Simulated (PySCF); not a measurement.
## Single-point calculation, with input and output: Si4

The run: single-point calculation of Si4 (silicon tetramer), multiplicity 3. Method and program: RPA (PBE)/aug-cc-pVDZ, UKS (PySCF 2.14.0).

The geometry is that of the parent species in another charge or spin state. The geometry comes from this level: GFN2-xTB.

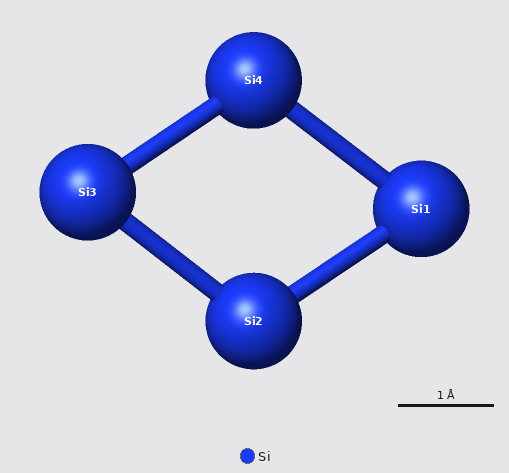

*The structure as given in the input (ball-and-stick view, seen at a tilt; atoms are numbered from 1 in the order of the input).*

Bond lengths as drawn: Si–Si 2.29 Å.

## Input file (run.py)
```python
from pyscf import gto, dft
from pyscf.gw.urpa import URPA

mol = gto.M(
    atom='geometry.xyz',
    basis='aug-cc-pvdz',
    max_memory=1860,
    spin=2,
    verbose=3,
)

mf = dft.UKS(mol, xc='pbe')
mf.grids.level = 5
mf.conv_tol = 1e-10
mf.kernel()
if not mf.converged:
    mf = mf.newton().run(mf.mo_coeff, mf.mo_occ)

rpa = URPA(mf, frozen=20)
rpa.kernel()
e_exx = mf.to_hf().energy_tot(mf.make_rdm1())
e_tot = e_exx + rpa.e_corr
print('E(%s) = %.9f' % ('PBE', e_tot))
```

## File geometry.xyz
```
4
Si4
Si     1.034120    -0.476140     1.525080
Si    -0.921360     0.442170     0.763360
Si    -1.025220     0.495440    -1.524760
Si     0.912460    -0.461460    -0.763680
```

Launch command:
```bash
OMP_NUM_THREADS=1 python run.py
```

## The program's output
```
WARN: HOMO -0.161258983209402 >= LUMO -0.204956766432447

WARN: HOMO -0.155713790607857 >= LUMO -0.170526543486711

WARN: HOMO -0.170943777689999 >= LUMO -0.182575606457253

WARN: HOMO -0.171653926596623 >= LUMO -0.181087915794743

WARN: HOMO -0.169917513133274 >= LUMO -0.17881064369431

WARN: HOMO -0.170180317297009 >= LUMO -0.1788432064868

WARN: HOMO -0.17051427993377 >= LUMO -0.17895636501739

WARN: HOMO -0.17051492796282 >= LUMO -0.178928507778891

WARN: HOMO -0.170496864542424 >= LUMO -0.178865994720304

WARN: HOMO -0.170497132535876 >= LUMO -0.178864307164062

WARN: HOMO -0.170502795193664 >= LUMO -0.178873988699874

WARN: HOMO -0.170502818225096 >= LUMO -0.178874632557065

WARN: HOMO -0.170502262890425 >= LUMO -0.178874117495539

converged SCF energy = -1157.3030662563  <S^2> = 2.0172328  2S+1 = 3.0114666
E(URPA) = -1156.17655174772  E_corr = -0.609590026567267  E_hf = -1155.56696172115
E(PBE) = -1156.178648878
```

## Results in brief

| quantity | value |
| --- | --- |
| outcome | converged |
| total energy | −1156.178649 hartree |
| SCF energy | −1157.303066 hartree |
| correlation energy | −0.609590 hartree |
| basis functions | 108 |
| ⟨S²⟩ | 2.017 |
| hardware | 1 thread of AMD EPYC (Zen 3), 24 GiB of memory available, shared host |
| wall time | 22 s |
| peak memory | 0.58 GiB |
